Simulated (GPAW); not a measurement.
# Zr2CCl2 MXene monolayer in an electric field

Wanted: the out-of-plane polarisability of Zr2CCl2 MXene monolayer.

Program: GPAW 26.7.0. Level of theory: GPAW, PAW setups; layer in a repeated cell with vacuum, relaxation of atoms and in-plane cell, in the first sound run; inputs show where later runs differ. Results are calculated unless marked as measured.

## (1) Set-up

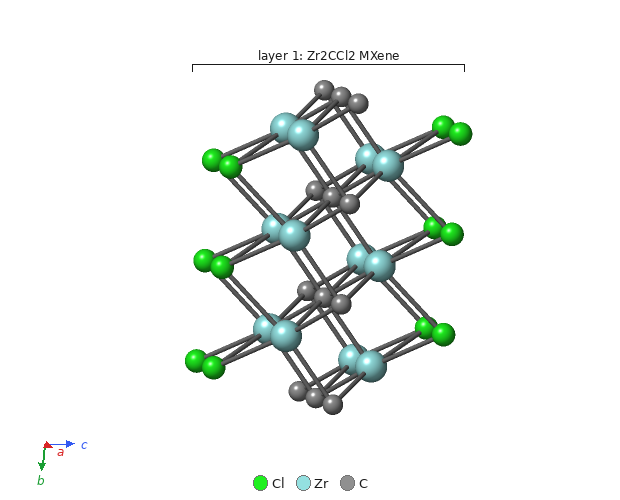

Start, viewed from the side, with the c axis across the page; chlorine green, zirconium light teal, carbon grey. 2×3×1 cells are drawn. Some periodic images of atoms are drawn too.

The cell holds 5 atoms: 2 Cl, 2 Zr and 1 C. Cell: a = 3.289 Å, b = 3.289 Å, c = 22.133 Å, α = 90.0°, β = 90.0°, γ = 120.0°. Vacuum lies along c.

## (2) Relaxing the atoms

The atoms are relaxed first, since the surface dipole, and with it the work function, follows the positions of the outer layers.

Contents of run.py:

```python
import json
import numpy as np
from ase import Atoms
from ase.filters import FrechetCellFilter
from ase.optimize import BFGS
from gpaw import GPAW, PW

slab = Atoms(
    ['Cl', 'Zr', 'C', 'Zr', 'Cl'],
    positions=[
        [-0.00000, 1.89891, 8.00000],
        [1.64450, 0.94945, 9.76867],
        [0.00000, 0.00000, 11.06642],
        [-0.00000, 1.89891, 12.36417],
        [1.64450, 0.94945, 14.13284]],
    cell=[[3.289, 0.0, 0.0], [-1.6445, 2.84836, 0.0], [0.0, 0.0, 22.1328]],
    pbc=[True, True, True])

slab.calc = GPAW(mode=PW(600), xc='PBE', kpts={'size': (12, 12, 1), 'gamma': True},
                 occupations={'name': 'fermi-dirac', 'width': 0.05}, nbands='160%',
                 convergence={'density': 1e-05}, maxiter=200,
                 symmetry={'tolerance': 1e-3}, txt='slab.txt')
result = {}
# The in-plane cell is free; stress needs a cell that repeats along all three vectors
path = []
opt = BFGS(FrechetCellFilter(slab, mask=[1, 1, 0, 0, 0, 1]), maxstep=0.2)
opt.attach(lambda: path.append((slab.get_potential_energy(), slab.positions.tolist(), slab.get_forces().tolist())))
result['relaxed'] = bool(opt.run(fmax=0.02, steps=45))
result['path'] = path
result['cell'] = slab.cell.tolist()
print('in-plane lattice', slab.cell.cellpar().round(4)[[0, 1, 5]])
energy = slab.get_potential_energy()
fermi = slab.calc.get_fermi_level()
v = slab.calc.get_electrostatic_potential().mean((0, 1)) - fermi
n = slab.calc.get_pseudo_density().mean((0, 1))
L = slab.cell[2, 2]
z = np.arange(len(v)) * L / len(v)
low, high = slab.positions[:, 2].min(), slab.positions[:, 2].max()
below, above = np.interp([low - 5.8, high + 5.8], z, v)
slopes = [np.interp(x, z, np.gradient(v, z)) for x in (low - 5.8, high + 5.8)]
eps = np.array([[slab.calc.get_eigenvalues(k, s) for k in range(len(slab.calc.get_ibz_k_points()))]
                for s in range(slab.calc.get_number_of_spins())]) - fermi
top, bottom = eps[eps < 0].max(), eps[eps > 0].min()
dipole = slab.get_dipole_moment()[2]
print(f'energy {energy:.4f} eV, Fermi level {fermi:.4f} eV, dipole {dipole:.5f} e A')
print(f'potential 5.8 A off the faces, from the Fermi level: lower {below:.4f} eV, upper {above:.4f} eV')
print(f'slope of the potential there: lower {slopes[0]:.5f}, upper {slopes[1]:.5f} eV/A')
print(f'nearest levels on the mesh: {top:.4f} and {bottom:.4f} eV')
print('magnetic moment', round(slab.get_magnetic_moment(), 3))
result.update(energy=energy, fermi=fermi, dipole=dipole, below=below, above=above, slopes=slopes, edges=[top, bottom],
              z=z.tolist(), v=v.tolist(), n=n.tolist(), positions=slab.positions.tolist(),
              forces=slab.get_forces(apply_constraint=False).tolist(), moments=slab.get_magnetic_moments().tolist())
json.dump(result, open('result.json', 'w'))
```

Launch:

```console
$ OMP_NUM_THREADS=1 OPENBLAS_NUM_THREADS=1 python run.py
```

The program printed:

```text
Step          Energy          fmax
BFGS:    0      -34.952311        1.518724
BFGS:    1      -35.043057        0.952537
BFGS:    2      -35.152131        0.771498
BFGS:    3      -35.188856        0.576336
BFGS:    4      -35.223363        0.570472
BFGS:    5      -35.267863        0.485508
BFGS:    6      -35.279834        0.359982
BFGS:    7      -35.287694        0.282609
BFGS:    8      -35.296026        0.366064
BFGS:    9      -35.303223        0.260479
BFGS:   10      -35.305563        0.072040
BFGS:   11      -35.305740        0.005920
in-plane lattice [  3.4353   3.4353 120.    ]
energy -35.3012 eV, Fermi level 0.7343 eV, dipole 0.00070 e A
potential 5.8 A off the faces, from the Fermi level: lower 4.3246 eV, upper 4.3222 eV
slope of the potential there: lower 0.00053, upper 0.00054 eV/A
nearest levels on the mesh: -0.1563 and 0.0154 eV
magnetic moment 0.0
```

The job ended after 15 min (1 thread of Arm Neoverse V1, shared host; peak memory 0.48 GiB).

This step gave:

- dipole along the normal: 7.04e-4 e·Å
- levels nearest the Fermi level on the mesh: -0.1563, 0.01535 eV from the Fermi level

The electrostatic potential energy of an electron (without an applied field's), less the Fermi level, planar mean oscillates, so the rows of the table below give means over windows of 1.76 Å about each position, cut where the curve ends. Its maxima inside the range that stand out by 2 % of the span (Å: eV): 8.9: -3.88, 10.6: -7.72, 11.5: -7.72, 13.3: -3.89. Its minima: 8.1: -16.6, 9.8: -19.9, 11.1: -10.7, 12.3: -19.9, 14.1: -16.6.

Table of electrostatic potential energy of an electron (without an applied field's), less the Fermi level, planar mean by z; means over each step:

```tsv
z (Å)	electrostatic potential energy of an electron (without an applied field's), less the Fermi level, planar mean (eV)
0.88	4.32
2.64	4.32
4.40	4.33
6.16	4.12
7.92	-6.82
9.68	-12.3
11.44	-11.4
13.20	-10.3
14.96	-0.944
16.72	4.30
18.48	4.32
20.24	4.32
22.00	4.32
```

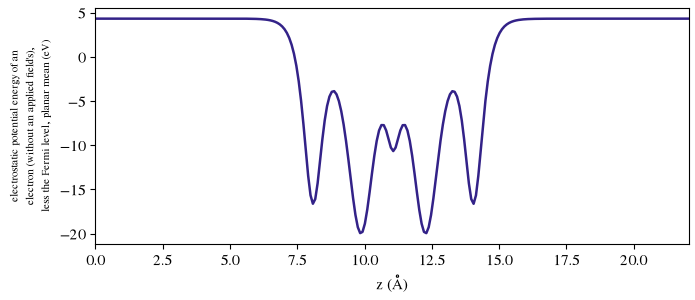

Electrostatic potential energy of an electron (without an applied field's), less the Fermi level, planar mean against z.

The pseudo valence density, planar mean oscillates, so the rows of the table below give means over windows of 1.41 Å about each position, cut where the curve ends. Its maxima inside the range that stand out by 2 % of the span (Å: e/Å³): 8.4: 0.488, 9.8: 1.06, 12.3: 1.06, 13.7: 0.488. Its minima: 9.0: 0.295, 11.1: 0.496, 13.2: 0.295.

Table of pseudo valence density, planar mean by z; means over each step:

```tsv
z (Å)	pseudo valence density, planar mean (e/Å³)
3.52	1.6e-6
4.93	1.5e-4
6.34	0.0184
7.75	0.358
9.16	0.522
10.57	0.634
11.98	0.739
13.39	0.408
14.80	0.231
16.21	0.00424
17.62	3.7e-5
```

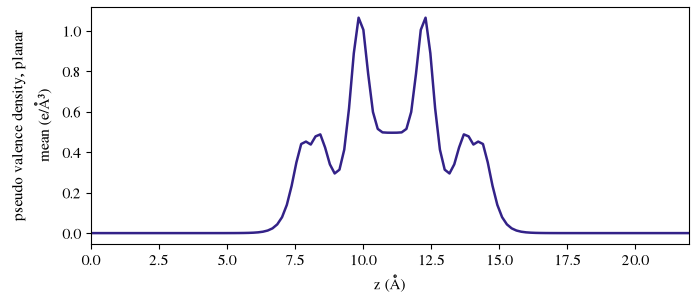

Pseudo valence density, planar mean, plotted against z.

The relaxation lowered the energy of the cell by 0.356 eV (energies extrapolated to zero smearing; the optimiser's log prints free energies). The largest force left on a free atom is 0.0059 eV/Å.

## (3) The slab's potential

With the geometry fixed, the planar mean of the potential gives the vacuum level on each side.

This step: GPAW, PAW setups; slab in vacuum (GPAW 26.7.0).

The cell differs from the one that the last finished run ended in (c 22.133 → 21.968 Å).

run.py: that of step 2 with these lines changed.

```diff
@@ -3,4 +3,2 @@
 from ase import Atoms
-from ase.filters import FrechetCellFilter
-from ase.optimize import BFGS
 from gpaw import GPAW, PW
@@ -10,23 +8,16 @@
     positions=[
-        [-0.00000, 1.89891, 8.00000],
-        [1.64450, 0.94945, 9.76867],
-        [0.00000, 0.00000, 11.06642],
-        [-0.00000, 1.89891, 12.36417],
-        [1.64450, 0.94945, 14.13284]],
-    cell=[[3.289, 0.0, 0.0], [-1.6445, 2.84836, 0.0], [0.0, 0.0, 22.1328]],
-    pbc=[True, True, True])
+        [-0.00000, 1.98339, 8.00000],
+        [1.71766, 0.99169, 9.78917],
+        [0.00000, 0.00000, 10.98407],
+        [-0.00000, 1.98339, 12.17897],
+        [1.71766, 0.99169, 13.96814]],
+    cell=[[3.43532, -0.0, 0.0], [-1.71766, 2.97508, 0.0], [0.0, 0.0, 21.9681]],
+    pbc=[True, True, False])
 
-slab.calc = GPAW(mode=PW(600), xc='PBE', kpts={'size': (12, 12, 1), 'gamma': True},
+slab.calc = GPAW(mode=PW(500), xc='PBE', kpts={'size': (12, 12, 1), 'gamma': True},
                  occupations={'name': 'fermi-dirac', 'width': 0.05}, nbands='160%',
                  convergence={'density': 1e-05}, maxiter=200,
+                 poissonsolver={'dipolelayer': 'xy'},
                  symmetry={'tolerance': 1e-3}, txt='slab.txt')
 result = {}
-# The in-plane cell is free; stress needs a cell that repeats along all three vectors
-path = []
-opt = BFGS(FrechetCellFilter(slab, mask=[1, 1, 0, 0, 0, 1]), maxstep=0.2)
-opt.attach(lambda: path.append((slab.get_potential_energy(), slab.positions.tolist(), slab.get_forces().tolist())))
-result['relaxed'] = bool(opt.run(fmax=0.02, steps=45))
-result['path'] = path
-result['cell'] = slab.cell.tolist()
-print('in-plane lattice', slab.cell.cellpar().round(4)[[0, 1, 5]])
 energy = slab.get_potential_energy()
```

The program printed:

```text
energy -35.2511 eV, Fermi level 0.7712 eV, dipole 0.00070 e A
potential 5.8 A off the faces, from the Fermi level: lower 4.3307 eV, upper 4.3188 eV
slope of the potential there: lower -0.00005, upper 0.00006 eV/A
nearest levels on the mesh: -0.1562 and 0.0152 eV
magnetic moment 0.0
```

It took 79 s on 1 thread; peak memory 0.28 GiB.

Numbers from this step:

```yaml
dipole_along_the_normal: 7.00e-4 e·Å
levels_nearest_the_fermi_level_on_the_mesh: -0.1562, 0.01524 eV from the Fermi level
upper_work_function: 4.319 eV
lower_work_function: 4.331 eV
```

The electrostatic potential energy of an electron (without an applied field's), less the Fermi level, planar mean oscillates, so the rows of the table below give means over windows of 1.83 Å about each position, cut where the curve ends. Its maxima inside the range that stand out by 2 % of the span (Å: eV): 8.8: -3.88, 10.6: -7.68, 11.4: -7.68, 13.2: -3.88. Its minima: 8.1: -16.4, 9.8: -20.0, 11.0: -10.7, 12.2: -20.0, 13.9: -16.4.

Electrostatic potential energy of an electron (without an applied field's), less the Fermi level, planar mean against z; means over each step:

```tsv
z (Å)	electrostatic potential energy of an electron (without an applied field's), less the Fermi level, planar mean (eV)
0.92	4.33
2.75	4.33
4.58	4.33
6.41	3.63
8.23	-8.12
10.07	-13.1
11.89	-13.1
13.73	-8.17
15.55	3.60
17.38	4.32
19.21	4.32
21.05	4.32
```

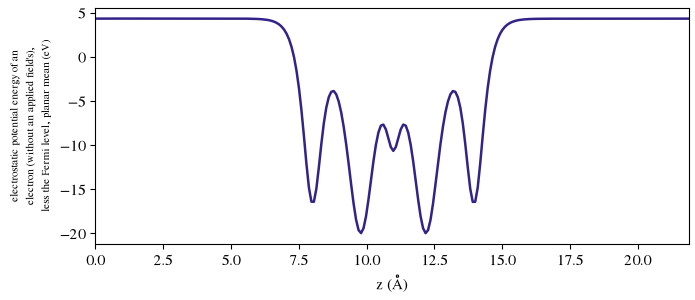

Electrostatic potential energy of an electron (without an applied field's), less the Fermi level, planar mean against z.

The pseudo valence density, planar mean oscillates, so the rows of the table below give means over windows of 1.65 Å about each position, cut where the curve ends. Its maxima inside the range that stand out by 2 % of the span (Å: e/Å³): 8.2: 0.491, 9.9: 1.04, 12.1: 1.04, 13.7: 0.491. Its minima: 9.0: 0.296, 11.0: 0.496, 13.0: 0.296.

Table of pseudo valence density, planar mean by z; means over each step:

```tsv
z (Å)	pseudo valence density, planar mean (e/Å³)
4.12	1.7e-5
5.77	0.00439
7.42	0.280
9.07	0.553
10.72	0.580
12.37	0.656
14.02	0.390
15.67	0.0261
17.32	9.5e-5
```

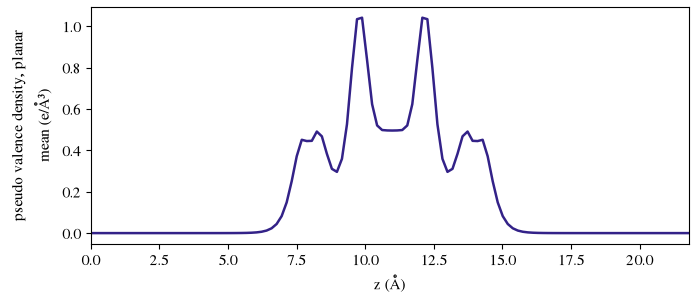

Pseudo valence density, planar mean against z.

The potential is flat to 5.7e-5 eV/Å where it is read, so the vacuum is wide enough.

## (4) Field on

A uniform field along the normal polarises the slab; the atoms stay fixed, so this is the electronic response alone.

run.py: that of step 3 with these lines changed.

```diff
@@ -4,2 +4,3 @@
 from gpaw import GPAW, PW
+from gpaw.external import ConstantElectricField
 
@@ -20,2 +21,3 @@
                  poissonsolver={'dipolelayer': 'xy'},
+                 external=ConstantElectricField(-0.2, [0, 0, 1]),
                  symmetry={'tolerance': 1e-3}, txt='slab.txt')
```

The program printed:

```text
energy -35.2592 eV, Fermi level 0.7701 eV, dipole -0.08092 e A
potential 5.8 A off the faces, from the Fermi level: lower 3.6100 eV, upper 5.0429 eV
slope of the potential there: lower -0.00050, upper -0.00039 eV/A
nearest levels on the mesh: -0.1562 and 0.0153 eV
magnetic moment 0.0
```

Wall time 4.8 min (1 thread); peak memory 0.61 GiB.

This step gave:

* dipole along the normal: -0.08092 e·Å
* levels nearest the Fermi level on the mesh: -0.1562, 0.01527 eV from the Fermi level
* potential below the slab, the applied field's own ramp left out: 3.610 eV from the Fermi level
* potential above the slab, the applied field's own ramp left out: 5.043 eV from the Fermi level

The electrostatic potential energy of an electron (without an applied field's), less the Fermi level, planar mean oscillates, so the rows of the table below give means over windows of 1.83 Å about each position, cut where the curve ends. Its maxima inside the range that stand out by 2 % of the span (Å: eV): 8.8: -4.28, 10.6: -7.76, 11.4: -7.61, 13.2: -3.48, 20.9: 5.04. Its minima: 8.1: -17.0, 9.8: -20.2, 11.0: -10.7, 12.2: -19.7, 13.9: -15.9.

Electrostatic potential energy of an electron (without an applied field's), less the Fermi level, planar mean against z; means over each step:

```tsv
z (Å)	electrostatic potential energy of an electron (without an applied field's), less the Fermi level, planar mean (eV)
0.92	3.68
2.75	3.61
4.58	3.61
6.41	2.93
8.23	-8.63
10.07	-13.3
11.89	-12.9
13.73	-7.67
15.55	4.30
17.38	5.04
19.21	5.04
21.05	5.00
```

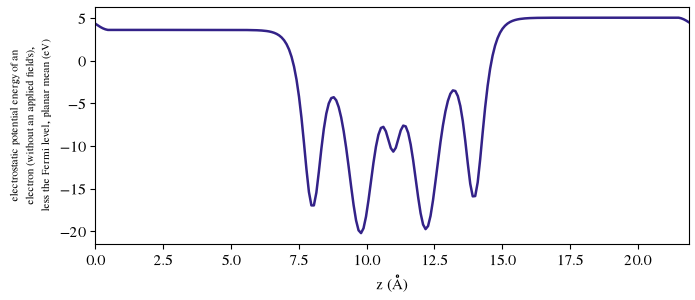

Electrostatic potential energy of an electron (without an applied field's), less the Fermi level, planar mean against z.

The dipole is now -0.0809 e Å, against 7.0e-4 in the run without a field.

## (5) In a field

run.py: that of step 4 with these lines changed.

```diff
@@ -21,3 +21,3 @@
                  poissonsolver={'dipolelayer': 'xy'},
-                 external=ConstantElectricField(-0.2, [0, 0, 1]),
+                 external=ConstantElectricField(-0.1, [0, 0, 1]),
                  symmetry={'tolerance': 1e-3}, txt='slab.txt')
```

The program printed:

```text
energy -35.2531 eV, Fermi level 0.7709 eV, dipole -0.04046 e A
potential 5.8 A off the faces, from the Fermi level: lower 3.9669 eV, upper 4.6834 eV
slope of the potential there: lower -0.00028, upper -0.00017 eV/A
nearest levels on the mesh: -0.1562 and 0.0153 eV
magnetic moment 0.0
```

Run time: 5.1 min. Hardware: 1 thread; peak memory 0.61 GiB.

Numbers from this step:

```
dipole along the normal                                         : -0.04046 e·Å
levels nearest the Fermi level on the mesh                      : -0.1562, 0.01525 eV from the Fermi level
potential below the slab, the applied field's own ramp left out : 3.967 eV from the Fermi level
potential above the slab, the applied field's own ramp left out : 4.683 eV from the Fermi level
```

The electrostatic potential energy of an electron (without an applied field's), less the Fermi level, planar mean oscillates, so the rows of the table below give means over windows of 1.83 Å about each position, cut where the curve ends. Its maxima inside the range that stand out by 2 % of the span (Å: eV): 8.8: -4.08, 10.6: -7.72, 11.4: -7.65, 13.2: -3.68. Its minima: 8.1: -16.7, 9.8: -20.1, 11.0: -10.7, 12.2: -19.9, 13.9: -16.2.

The electrostatic potential energy of an electron (without an applied field's), less the Fermi level, planar mean by z; means over each step:

```tsv
z (Å)	electrostatic potential energy of an electron (without an applied field's), less the Fermi level, planar mean (eV)
0.92	4.00
2.75	3.97
4.58	3.97
6.41	3.28
8.23	-8.38
10.07	-13.2
11.89	-13.0
13.73	-7.92
15.55	3.95
17.38	4.68
19.21	4.68
21.05	4.66
```

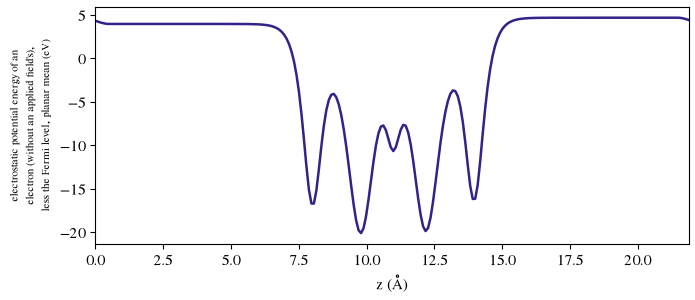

Electrostatic potential energy of an electron (without an applied field's), less the Fermi level, planar mean against z.

The dipole is now -0.0405 e Å, against 7.0e-4 in the run without a field.

## (6) In a field

run.py: that of step 5 with these lines changed.

```diff
@@ -21,3 +21,3 @@
                  poissonsolver={'dipolelayer': 'xy'},
-                 external=ConstantElectricField(-0.1, [0, 0, 1]),
+                 external=ConstantElectricField(-0.05, [0, 0, 1]),
                  symmetry={'tolerance': 1e-3}, txt='slab.txt')
```

The program printed:

```text
energy -35.2516 eV, Fermi level 0.7711 eV, dipole -0.02023 e A
potential 5.8 A off the faces, from the Fermi level: lower 4.1457 eV, upper 4.5040 eV
slope of the potential there: lower -0.00017, upper -0.00006 eV/A
nearest levels on the mesh: -0.1562 and 0.0153 eV
magnetic moment 0.0
```

The job ended after 4.7 min (1 thread; peak memory 0.61 GiB).

## (7) In a field

run.py: that of step 6 with these lines changed.

```diff
@@ -21,3 +21,3 @@
                  poissonsolver={'dipolelayer': 'xy'},
-                 external=ConstantElectricField(-0.05, [0, 0, 1]),
+                 external=ConstantElectricField(0.05, [0, 0, 1]),
                  symmetry={'tolerance': 1e-3}, txt='slab.txt')
```

The program printed:

```text
energy -35.2516 eV, Fermi level 0.7711 eV, dipole 0.02023 e A
potential 5.8 A off the faces, from the Fermi level: lower 4.5040 eV, upper 4.1457 eV
slope of the potential there: lower 0.00006, upper 0.00017 eV/A
nearest levels on the mesh: -0.1562 and 0.0153 eV
magnetic moment 0.0
```

The job ended after 4.8 min (1 thread; peak memory 0.61 GiB).

The electrostatic potential energy of an electron (without an applied field's), less the Fermi level, planar mean oscillates, so the rows of the table below give means over windows of 1.83 Å about each position, cut where the curve ends. Its maxima inside the range that stand out by 2 % of the span (Å: eV): 8.8: -3.78, 10.6: -7.67, 11.4: -7.70, 13.2: -3.98. Its minima: 8.1: -16.3, 9.8: -19.9, 11.0: -10.7, 12.2: -20.0, 13.9: -16.6.

Table of electrostatic potential energy of an electron (without an applied field's), less the Fermi level, planar mean by z; means over each step:

```tsv
z (Å)	electrostatic potential energy of an electron (without an applied field's), less the Fermi level, planar mean (eV)
0.92	4.49
2.75	4.50
4.58	4.50
6.41	3.80
8.23	-8.00
10.07	-13.0
11.89	-13.1
13.73	-8.29
15.55	3.43
17.38	4.14
19.21	4.15
21.05	4.16
```

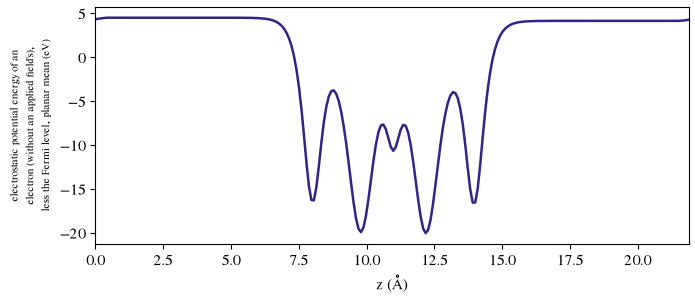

Electrostatic potential energy of an electron (without an applied field's), less the Fermi level, planar mean, plotted against z.

## (8) Field on

run.py: that of step 7 with these lines changed.

```diff
@@ -21,3 +21,3 @@
                  poissonsolver={'dipolelayer': 'xy'},
-                 external=ConstantElectricField(0.05, [0, 0, 1]),
+                 external=ConstantElectricField(0.1, [0, 0, 1]),
                  symmetry={'tolerance': 1e-3}, txt='slab.txt')
```

The program printed:

```text
energy -35.2531 eV, Fermi level 0.7709 eV, dipole 0.04046 e A
potential 5.8 A off the faces, from the Fermi level: lower 4.6834 eV, upper 3.9669 eV
slope of the potential there: lower 0.00017, upper 0.00028 eV/A
nearest levels on the mesh: -0.1562 and 0.0153 eV
magnetic moment 0.0
```

Run time: 5.1 min. Hardware: 1 thread; peak memory 0.61 GiB.

The electrostatic potential energy of an electron (without an applied field's), less the Fermi level, planar mean oscillates, so the rows of the table below give means over windows of 1.83 Å about each position, cut where the curve ends. Its maxima inside the range that stand out by 2 % of the span (Å: eV): 8.8: -3.68, 10.6: -7.65, 11.4: -7.72, 13.2: -4.08. Its minima: 8.1: -16.2, 9.8: -19.9, 11.0: -10.7, 12.2: -20.1, 13.9: -16.7.

The electrostatic potential energy of an electron (without an applied field's), less the Fermi level, planar mean by z; means over each step:

```tsv
z (Å)	electrostatic potential energy of an electron (without an applied field's), less the Fermi level, planar mean (eV)
0.92	4.65
2.75	4.68
4.58	4.68
6.41	3.97
8.23	-7.88
10.07	-13.0
11.89	-13.2
13.73	-8.41
15.55	3.26
17.38	3.97
19.21	3.97
21.05	3.99
```

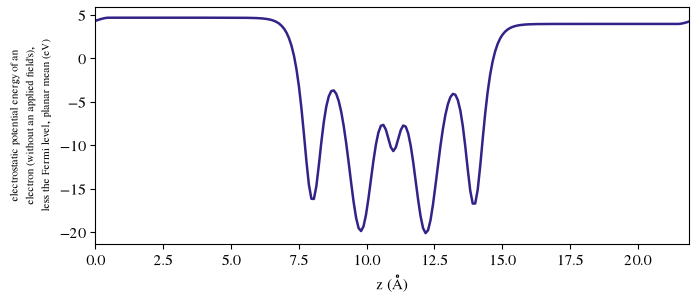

Electrostatic potential energy of an electron (without an applied field's), less the Fermi level, planar mean, plotted against z.

The dipole is now 0.0405 e Å, against 7.0e-4 in the run without a field.

(Part 1 of 2 ends here.)

[Logs are printed without paths, hosts, clocks, repeated set-up lines and the standing remarks that a program may print on its own settings, such as how far it seeks lower states.]

[Hosts, paths, dates, database ids (printed as entryN), source tags and the programs' standing remarks are cut or masked in the printed files.]
